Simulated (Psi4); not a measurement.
**wB97X-3c/vDZP (core potential) run of C2H3I (vinyl iodide)**

Aim: the energy change on altering one bond length of C2H3I (vinyl iodide) at wB97X-3c/vDZP (core potential), from 2 runs. 

The results are computed with Psi4 1.11.

2 further runs of the same task are left out: 1 that didn't finish, 1 set aside as unsound or not needed.

**1. The molecule**

C2H3I: 6 atoms, total charge 0, spin state singlet. SMILES: `C=CI`. The coordinates come from a GFN2-xTB relaxation.

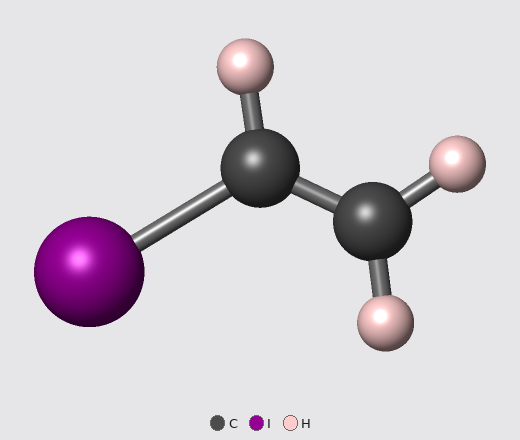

Viewed from a chosen angle; carbon dark grey, iodine purple, hydrogen pink.

**2. Energy and gradient at wB97X-3c/vDZP (core potential)**

Input file c2h3i.py:

```python
import psi4

psi4.set_memory(1600000000)
psi4.set_num_threads(1)
psi4.set_output_file('run.log', False)

mol = psi4.geometry("""
C     -0.623630     0.074510    -0.453950
C      0.367050     0.159830     0.405510
I      1.855940    -1.318090     0.606980
H     -0.746580    -0.761190    -1.121300
H     -1.360720     0.858360    -0.517770
H      0.507930     0.986570     1.080530
symmetry c1
no_reorient
no_com
""")

psi4.set_options({
    'reference': 'rks',
    'scf_type': 'pk',
})

e = psi4.gradient("wb97x-3c")
print('gradient / Eh bohr^-1')
print(e.np.round(6))
for k, v in sorted(psi4.core.scalar_variables().items()):
    print(f'{k:45s} {v:18.10f}')
```

Started as:

```
$ python c2h3i.py
```

run.log:

```text
[...]
    !!!  WARNING: ECP capability is in beta. Please check occupations closely.  !!!
[...]
  Running in c1 symmetry.
[...]
  Nuclear repulsion =   31.401261192616559
[...]
  Multiplicity = 1
[...]
  Nalpha       = 9
  Nbeta        = 9
[...]
    Number of basis functions: 54
[...]
   @RKS iter   1:   -24.43434648830223   -1.15976e+00   8.73629e-03 ADIIS/DIIS
[...]
   @RKS iter  12:   -24.58144766512243   -8.43059e-12   7.40931e-09 DIIS
[...]
    Orbital Energies [Eh]
    ---------------------
    Doubly Occupied:
       1A     -0.942073     2A     -0.828368     3A     -0.705672
       4A     -0.598472     5A     -0.551895     6A     -0.449287
       7A     -0.436604     8A     -0.363964     9A     -0.345103
[...]
  @RKS Final Energy:   -24.58144766512243
   => Energetics <=
    Nuclear Repulsion Energy =             31.4012611926165590
    One-Electron Energy =                 -99.5007057439967326
    Two-Electron Energy =                  47.0999848641885066
    DFT Exchange-Correlation Energy =      -3.5771127532733402
    Empirical Dispersion Energy =          -0.0048752246574176
    VV10 Nonlocal Energy =                  0.0000000000000000
    Total Energy =                        -24.5814476651224254
[...]
 Multipole Moments:
 ------------------------------------------------------------------------------------
     Multipole            Electronic (a.u.)      Nuclear  (a.u.)        Total (a.u.)
 ------------------------------------------------------------------------------------
 L = 1.  Multiply by 2.5417464519 to convert [e a0] to [Debye]
 Dipole X            :        -19.9963439           19.5886931           -0.4076507
 Dipole Y            :         13.9404260          -13.6164783            0.3239477
 Dipole Z            :         -6.7175317            6.6075408           -0.1099909
 Magnitude           :                                                    0.5321835
[...]
  -Total Gradient:
     Atom            X                  Y                   Z
    ------   -----------------  -----------------  -----------------
       1       -0.000124294840     0.001631491694     0.001017715336
       2       -0.001708867378     0.001536382956    -0.000326098574
       3        0.000904537681    -0.000671844416     0.000286795466
       4       -0.000548036628     0.003221720893     0.001717641865
       5        0.001581999768    -0.003838806230    -0.001308703996
       6       -0.000140157684    -0.001842958909    -0.001391085627
[...]
```

On the terminal:

```text
gradient / Eh bohr^-1
[[-0.000124  0.001631  0.001018]
 [-0.001709  0.001536 -0.000326]
 [ 0.000905 -0.000672  0.000287]
 [-0.000548  0.003222  0.001718]
 [ 0.001582 -0.003839 -0.001309]
 [-0.00014  -0.001843 -0.001391]]
CURRENT ENERGY                                    -24.5814476651
CURRENT REFERENCE ENERGY                          -24.5814476651
DD SOLVATION ENERGY                                 0.0000000000
DFT FUNCTIONAL TOTAL ENERGY                       -24.5765724405
DFT TOTAL ENERGY                                  -24.5814476651
DFT VV10 ENERGY                                     0.0000000000
DFT XC ENERGY                                      -3.5771127533
DISPERSION CORRECTION ENERGY                       -0.0048752247
GRID ELECTRONS ALPHA                                8.9999973398
GRID ELECTRONS BETA                                 8.9999973398
GRID ELECTRONS TOTAL                               17.9999946796
NUCLEAR REPULSION ENERGY                           31.4012611926
ONE-ELECTRON ENERGY                               -99.5007057440
PCM POLARIZATION ENERGY                             0.0000000000
PE ENERGY                                           0.0000000000
SCF ITERATION ENERGY                              -24.5814476651
SCF ITERATIONS                                     12.0000000000
SCF TOTAL ENERGY                                  -24.5814476651
TWO-ELECTRON ENERGY                                47.0999848642
WB97X3C DISPERSION CORRECTION ENERGY               -0.0048752247
XC GRID RADIAL POINTS                              75.0000000000
XC GRID SPHERICAL POINTS                          302.0000000000
XC GRID TOTAL POINTS                           130187.0000000000
```

It took 12 s on 1 thread of Intel Xeon at 2.60GHz (Ice Lake), shared host; peak memory 0.45 GiB.

**3. The distorted shape**

Input file job.in:

```
memory 1.6 GB

molecule molecule1 {
  C     -2.109678    -0.053472    -1.743164
  C      0.367050     0.159830     0.405510
  I      1.855940    -1.318090     0.606980
  H     -2.232628    -0.889172    -2.410514
  H     -2.846768     0.730378    -1.806984
  H      0.507930     0.986570     1.080530
  symmetry c1
  no_reorient
  no_com
}

set globals {
  reference rks
  scf_type pk
}

E, wfn = gradient("wb97x-3c", return_wfn=True)
print_variables()
```

Started as:

```
$ psi4 job.in job.out -n 1
```

job.out:

```text
[...]
    !!!  WARNING: ECP capability is in beta. Please check occupations closely.  !!!
[...]
  Running in c1 symmetry.
[...]
  Nuclear repulsion =   23.467091400936550
[...]
  Multiplicity = 1
[...]
  Nalpha       = 9
  Nbeta        = 9
[...]
    Number of basis functions: 54
[...]
   @RKS iter   1:   -24.20312279349587   -1.67658e+00   5.22883e-03 DIIS/ADIIS
[...]
   @RKS iter  17:   -24.26605224443525   -2.01084e-12   7.85215e-09 DIIS
[...]
    Orbital Energies [Eh]
    ---------------------
    Doubly Occupied:
       1A     -0.877111     2A     -0.786112     3A     -0.734456
       4A     -0.539473     5A     -0.496544     6A     -0.398685
       7A     -0.392167     8A     -0.337463     9A     -0.298771
[...]
  @RKS Final Energy:   -24.26605224443525
   => Energetics <=
    Nuclear Repulsion Energy =             23.4670914009365497
    One-Electron Energy =                 -83.8339664179402462
    Two-Electron Energy =                  39.5047788912210578
    DFT Exchange-Correlation Energy =      -3.4009168431474626
    Empirical Dispersion Energy =          -0.0030392755051534
    VV10 Nonlocal Energy =                  0.0000000000000000
    Total Energy =                        -24.2660522444352509
[...]
 Multipole Moments:
 ------------------------------------------------------------------------------------
     Multipole            Electronic (a.u.)      Nuclear  (a.u.)        Total (a.u.)
 ------------------------------------------------------------------------------------
 L = 1.  Multiply by 2.5417464519 to convert [e a0] to [Debye]
 Dipole X            :         -2.9787448            2.7393508           -0.2393940
 Dipole Y            :         15.2562011          -15.0675839            0.1886173
 Dipole Z            :          7.9442141           -8.0100275           -0.0658134
 Magnitude           :                                                    0.3117970
[...]
  -Total Gradient:
     Atom            X                  Y                   Z
    ------   -----------------  -----------------  -----------------
       1       -0.026331851662    -0.002665543834    -0.023119928773
       2        0.007744695308     0.021658332390     0.020961126284
       3        0.004742328814    -0.014754585818    -0.006176307905
       4        0.015314617768     0.003954492698     0.015079786919
       5        0.017277733128    -0.001093688883     0.013238032342
       6       -0.018796213452    -0.007062136370    -0.019997089035
[...]
```

It took 14 s on 1 thread of Intel Xeon at 2.60GHz (Ice Lake), shared host; peak memory 0.44 GiB.

**4. Summary of results**

At wB97X-3c/vDZP (core potential):

```
                                                         quantity         value
                                        first shape: total energy  -24.58145 Eh
                                       first shape: dipole moment        1.35 D
                                         first shape: HOMO energy      -9.39 eV
                                         first shape: LUMO energy       1.27 eV
                                       first shape: HOMO–LUMO gap      10.66 eV
                            first shape: largest force on an atom    0.224 eV/Å
                                    distorted shape: total energy  -24.26605 Eh
                                   distorted shape: dipole moment        0.79 D
                                     distorted shape: HOMO energy      -8.13 eV
                                     distorted shape: LUMO energy      -0.95 eV
                                   distorted shape: HOMO–LUMO gap       7.18 eV
                        distorted shape: largest force on an atom    1.807 eV/Å
energy change with the C1–C2 bond stretched from 1.314 to 3.286 Å      8.582 eV
```

With the C1–C2 bond stretched from 1.314 to 3.286 Å the energy rises by 8.58 eV (828 kJ/mol). The first shape isn't relaxed at this level, so the change isn't measured from a minimum. A restricted reference can't describe the breaking bond well at this length.
